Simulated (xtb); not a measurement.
# GFN2-xTB run of C2H6AlO (SMILES C[O][Al][CH3])

What is the vertical doublet–quartet gap of C2H6AlO at GFN2-xTB? 

Program for the calculation: xtb 6.7.1.

10 further runs of the same task are left out: 10 set aside as unsound or not needed.

## (1) The structure to begin with

The species is C2H6AlO (10 atoms), meant as a doublet with charge 0. As SMILES, `C[O][Al][CH3]`. The coordinates come from a PBE0-D4/def2-TZVP relaxation. This is one conformer, not always the lowest.

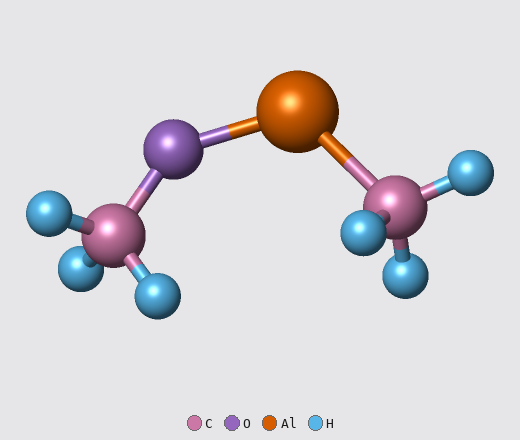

The structure, seen from a chosen angle (carbon pink, oxygen purple, aluminium orange, hydrogen blue).

## (2) Energy and forces at GFN2-xTB

Contents of mol.coord:

```
$coord
      0.040062193842      3.254864277055     -1.124009098927  c
     -1.079222589774      1.161425676195     -2.275230254049  o
     -1.376476509177     -1.968716676635     -1.686769538841  al
      0.154579596994     -3.351618254636      1.420885073106  c
      1.010436558837      2.768448772577      0.644207635885  h
     -1.391972263399      4.685575926010     -0.691828734225  h
      1.427310141930      4.114878636373     -2.396928616475  h
      2.144083261000     -2.792070349135      1.521418502936  h
      0.041196029517     -5.407640278229      1.522930283836  h
     -0.812960178814     -2.562279652380      3.071371870354  h
$end
```

Started as:

```
$ xtb mol.coord --uhf 1 --grad > xtb.out 2> xtb.err
```

Output (excerpt; [...] marks lines left out):

```text
* xtb version 6.7.1
[...]
          :  # basis functions                  28          :
[...]
          :  # electrons                        23          :
[...]
          :  Hamiltonian                  GFN2-xTB          :
[...]
          :  net charge                          0          :
          :  unpaired electrons                  1          :
[...]
   *** convergence criteria satisfied after 12 iterations ***
[...]
         ::                     SUMMARY                     ::
         :::::::::::::::::::::::::::::::::::::::::::::::::::::
         :: total energy             -12.449719468591 Eh    ::
         :: gradient norm              0.034282505932 Eh/a0 ::
         :: HOMO-LUMO gap              3.024101529367 eV    ::
         ::.................................................::
         :: SCC energy               -12.578582916887 Eh    ::
         :: -> isotropic ES            0.036659058125 Eh    ::
         :: -> anisotropic ES          0.004251119564 Eh    ::
         :: -> anisotropic XC          0.001546252282 Eh    ::
         :: -> dispersion             -0.004382785664 Eh    ::
         :: repulsion energy           0.128863448296 Eh    ::
         :: add. restraining           0.000000000000 Eh    ::
         :: total charge               0.000000000000 e     ::
         :::::::::::::::::::::::::::::::::::::::::::::::::::::
[...]
        12        1.0000           -0.2918272              -7.9410 (HOMO)
        13                         -0.1806935              -4.9169 (LUMO)
[...]
     #   Z          covCN         q      C6AA      α(0)
     1   6 c        3.671     0.054    19.907     6.395
     2   8 o        1.586    -0.380    20.502     6.110
     3  13 al       1.623     0.304   194.244    34.173
     4   6 c        3.611    -0.212    25.321     7.266
     5   1 h        0.923     0.026     2.648     2.545
     6   1 h        0.924     0.033     2.545     2.495
     7   1 h        0.924     0.033     2.545     2.495
     8   1 h        0.924     0.048     2.341     2.392
     9   1 h        0.925     0.045     2.377     2.411
    10   1 h        0.924     0.048     2.341     2.392
[...]
     #   Z sym  total        # sym  WBO       # sym  WBO       # sym  WBO
 ---------------------------------------------------------------------------
     1   6 c    3.960 --     5 h    0.980     6 h    0.980     7 h    0.980
                             2 o    0.976
     2   8 o    2.314 --     3 al   1.273     1 c    0.976
     3  13 al   2.588 --     2 o    1.273     4 c    1.059
     4   6 c    3.884 --     3 al   1.059     9 h    0.941     8 h    0.926
                            10 h    0.926
     5   1 h    0.999 --     1 c    0.980
     6   1 h    0.999 --     1 c    0.980
     7   1 h    0.999 --     1 c    0.980
     8   1 h    0.998 --     4 c    0.926
     9   1 h    0.998 --     4 c    0.941
    10   1 h    0.998 --     4 c    0.926
 ---------------------------------------------------------------------------
[...]
molecular dipole:
                 x           y           z       tot (Debye)
 q only:        0.054      -0.298       0.195
   full:        0.167      -0.299       0.393       1.325
molecular quadrupole (traceless):
[...]
          | TOTAL ENERGY              -12.449719468591 Eh   |
          | GRADIENT NORM               0.034282505932 Eh/α |
          | HOMO-LUMO GAP               3.024101529367 eV   |
           -------------------------------------------------
[...]
```

Standard error:

```text
normal termination of xtb
```

Wall time 0.047 s (1 thread of Intel Xeon Platinum 8488C (Sapphire Rapids), shared host).

## (3) The quartet, same level

Contents of xcontrol:

```
$chrg 0
$spin 3
$end
```

Contents of mol.xyz:

```xyz
10

C      0.02120000     1.72240000    -0.59480000
O     -0.57110000     0.61460000    -1.20400000
Al    -0.72840000    -1.04180000    -0.89260000
C      0.08180000    -1.77360000     0.75190000
H      0.53470000     1.46500000     0.34090000
H     -0.73660000     2.47950000    -0.36610000
H      0.75530000     2.17750000    -1.26840000
H      1.13460000    -1.47750000     0.80510000
H      0.02180000    -2.86160000     0.80590000
H     -0.43020000    -1.35590000     1.62530000
```

Started as:

```
$ xtb mol.xyz --json --input xcontrol --gfn2 --grad > mol.out
```

Output (excerpt; [...] marks lines left out):

```text
* xtb version 6.7.1
[...]
          :  # basis functions                  28          :
[...]
          :  # electrons                        23          :
[...]
          :  Hamiltonian                  GFN2-xTB          :
[...]
          :  net charge                          0          :
          :  unpaired electrons                  3          :
[...]
   *** convergence criteria satisfied after 15 iterations ***
[...]
         ::                     SUMMARY                     ::
         :::::::::::::::::::::::::::::::::::::::::::::::::::::
         :: total energy             -12.202716922121 Eh    ::
         :: gradient norm              0.104927463479 Eh/a0 ::
         :: HOMO-LUMO gap              1.511425520908 eV    ::
         ::.................................................::
         :: SCC energy               -12.331580370421 Eh    ::
         :: -> isotropic ES            0.047102079127 Eh    ::
         :: -> anisotropic ES          0.002767030413 Eh    ::
         :: -> anisotropic XC          0.002041057157 Eh    ::
         :: -> dispersion             -0.004184819305 Eh    ::
         :: repulsion energy           0.128863448300 Eh    ::
         :: add. restraining           0.000000000000 Eh    ::
         :: total charge               0.000000000044 e     ::
         :::::::::::::::::::::::::::::::::::::::::::::::::::::
[...]
        13        1.0000           -0.1459876              -3.9725 (HOMO)
        14                         -0.0904437              -2.4611 (LUMO)
[...]
     #   Z          covCN         q      C6AA      α(0)
     1   6 C        3.671     0.051    19.958     6.404
     2   8 O        1.586    -0.276    18.638     5.826
     3  13 Al       1.623    -0.036   210.958    35.612
     4   6 C        3.611    -0.093    22.832     6.899
     5   1 H        0.923     0.072     2.065     2.248
     6   1 H        0.924     0.055     2.261     2.352
     7   1 H        0.924     0.056     2.248     2.345
     8   1 H        0.924     0.055     2.259     2.351
     9   1 H        0.925     0.059     2.205     2.322
    10   1 H        0.924     0.057     2.231     2.336
[...]
          | TOTAL ENERGY              -12.202716922121 Eh   |
          | GRADIENT NORM               0.104927463479 Eh/α |
          | HOMO-LUMO GAP               1.511425520908 eV   |
           -------------------------------------------------
[...]
```

Standard error:

```text
normal termination of xtb
```

Wall time 0.043 s (1 thread of Intel Xeon Platinum 8488C (Sapphire Rapids), shared host).

## (4) Outcome

At GFN2-xTB:

| quantity | value |
| --- | --- |
| doublet: total energy | -12.44972 Eh |
| doublet: dipole moment | 1.32 D |
| doublet: HOMO energy (partly filled) | -7.94 eV |
| doublet: LUMO energy | -4.92 eV |
| doublet: dispersion energy | -11.51 kJ/mol |
| doublet: largest force on an atom | 1.216 eV/Å |
| doublet: mean polarisability (D4 model) | 68.7 bohr³ |
| quartet: total energy | -12.20272 Eh |
| quartet: dipole moment | 3.42 D |
| quartet: HOMO energy (partly filled) | -3.97 eV |
| quartet: LUMO energy | -2.46 eV |
| quartet: dispersion energy | -10.99 kJ/mol |
| quartet: largest force on an atom | 3.420 eV/Å |
| quartet: mean polarisability (D4 model) | 68.7 bohr³ |
| vertical energy of the quartet above the doublet | 6.721 eV |

**Reading.** The method runs without spin polarisation, so open shells lack the exchange term that lowers high spin: such gaps come out too high and can have the wrong sign. The largest force (doublet) is 1.22 eV/Å: the shape isn't a stationary point for this species at this level. At this shape the quartet lies 6.72 eV (155 kcal/mol) above the doublet. Mulliken charges (quartet) run from -0.28 on O2 to +0.07 on H5.
